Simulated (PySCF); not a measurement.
## C4H4F3NO2 (charge +1): EPR calculation

System: C4H4F3NO2, charge +1, multiplicity 2, SMILES O=CN[CH+][CH]OC(F)(F)F.
Method: UKS B3LYP, pcH-1 on C F H N O, non-relativistic, mean-field spin-orbit, GIAO (PySCF 2.14.0).

It belongs to a series of runs on one base structure; here: electron removed.

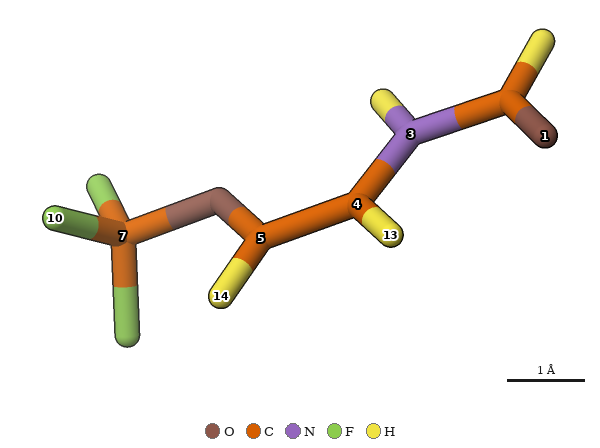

*The structure as given in the input (stick view, seen at a tilt; atoms are numbered from 1 in the order of the input).*

Bond lengths as drawn: C–C 1.39 Å, C–F 1.30 to 1.32 Å, C–H 1.09 to 1.10 Å, C–N 1.33 to 1.44 Å, C–O 1.18 to 1.40 Å and H–N 1.02 Å.

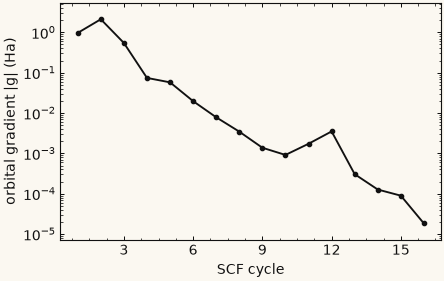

*Convergence of the self-consistent field: orbital gradient |g| against the SCF cycle.*

All cycles printed in the log are drawn one after another.

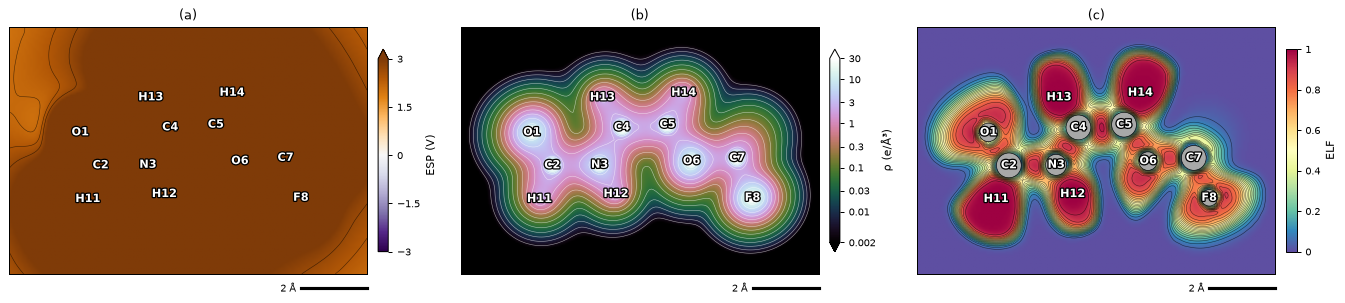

*(a) molecular electrostatic potential; (b) total electron density; (c) electron localisation function on the plane of atoms C5, C4 and H13. Grey discs, where drawn, cover atomic cores.*

C–O (1.18 Å): ρ is about 3.5 e/Å³ halfway; the ELF peaks at about 0.85 between the atoms (a double or triple bond). The potential has no marked negative region in this plane.

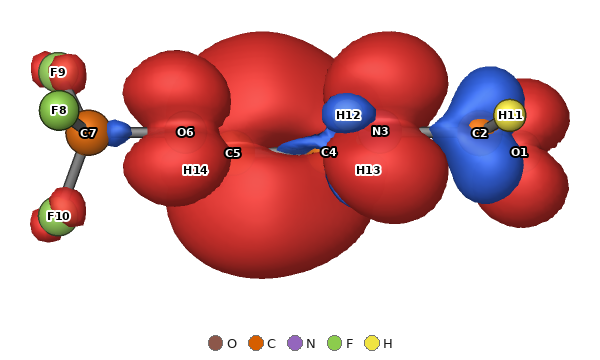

*Isosurfaces of the spin density at +0.006 (red) and −0.006 e/Å³ (blue), seen from the side.*

The unpaired spin (1 electron) lies mostly on C5 (about 0.3), N3 (about 0.2), C4 (about 0.2), O6 (about 0.1) and O1 (about 0.1), in electrons by Hirshfeld's partition.

These pictures come from the run below.

### Input file
```
{"job": {"kind": "epr", "basis": "pcH-1"}, "charge": 1, "multiplicity": 2}
O      3.451613    -0.056463     1.106125
C      3.005425    -0.012714     0.013072
N      1.587620    -0.010039    -0.214596
C      0.724924    -0.033368     0.792049
C     -0.656080    -0.018502     0.639920
O     -1.184958     0.029357    -0.574704
C     -2.575071     0.038833    -0.714434
F     -2.836245     0.089965    -1.989650
F     -3.088134    -1.052469    -0.181642
F     -3.082561     1.087134    -0.096876
H      3.562516     0.029532    -0.929407
H      1.243477     0.026075    -1.174378
H      1.153787    -0.069032     1.791908
H     -1.306988    -0.048783     1.510445
```

The first line tells a small driver script what to run in PySCF; the rest is the geometry in Å.

Launch command:
```bash
OMP_NUM_THREADS=1 python <driver script> task.json out
```

### What the program printed
```
UKS, coarse grid
  cycle   1  E = -658.94110616  |g| = 9.68e-01
  cycle   2  E = -657.27626210  |g| = 2.11e+00
  cycle   3  E = -659.15957357  |g| = 5.45e-01
  cycle   4  E = -659.27659046  |g| = 7.42e-02
  cycle   5  E = -659.27895430  |g| = 5.76e-02
  cycle   6  E = -659.28029631  |g| = 1.97e-02
  cycle   7  E = -659.28047727  |g| = 7.84e-03
  cycle   8  E = -659.28051048  |g| = 3.46e-03
  cycle   9  E = -659.28052326  |g| = 1.38e-03
  cycle  10  E = -659.28052505  |g| = 9.15e-04
UKS, final grid
  cycle   1  E = -659.28050884  |g| = 1.73e-03
  cycle   2  E = -659.28050562  |g| = 3.50e-03
  cycle   3  E = -659.28050998  |g| = 3.05e-04
  cycle   4  E = -659.28051002  |g| = 1.27e-04
  cycle   5  E = -659.28051005  |g| = 8.95e-05
  cycle   6  E = -659.28051006  |g| = 1.83e-05
E = -659.28051006 Eh   <S^2> = 0.7553 (exact 0.7500)
g shifts (ppm)      1          2          3
  rmc          -223       -223       -223
  gc             -7         51         46
  oz_so         207       1623       3109
  total         -23       1451       2932
hyperfine (MHz)  atom isotope    a_iso     a_fc   dipolar eigenvalues
    0   17O      -5.47      -5.47    -28.79     14.16     14.63
    1   13C     -11.85     -11.85     -7.36      2.27      5.09
    2   14N      12.47      12.47    -14.07    -13.63     27.69
    3   13C     -10.40     -10.40    -16.02    -11.82     27.83
    4   13C      30.04      30.04    -40.29    -38.59     78.88
    5   17O     -18.06     -18.06    -56.20     27.24     28.96
    6   13C      -5.11      -5.11     -1.09     -0.74      1.83
    7   19F      -2.33      -2.33     -4.44     -1.01      5.46
    8   19F      -1.93      -1.93     -9.97     -8.36     18.33
    9   19F      -2.03      -2.03     -9.83     -8.21     18.05
   10    1H      -0.72      -0.72     -2.63     -2.26      4.90
   11    1H     -21.44     -21.44    -12.38     -5.93     18.31
   12    1H     -13.26     -13.26     -7.55     -4.41     11.96
   13    1H     -35.07     -35.07    -18.31     -3.61     21.92
```

### Summary

```tsv
quantity	value
outcome	converged
total energy	−659.280510 hartree
⟨S²⟩	0.755
isotropic g	2.0038
hardware	1 CPU thread, shared host
wall time	1.7 min
peak memory	0.96 GiB
```

Hardware: one thread of Arm Neoverse V1. The machine was shared with other jobs.
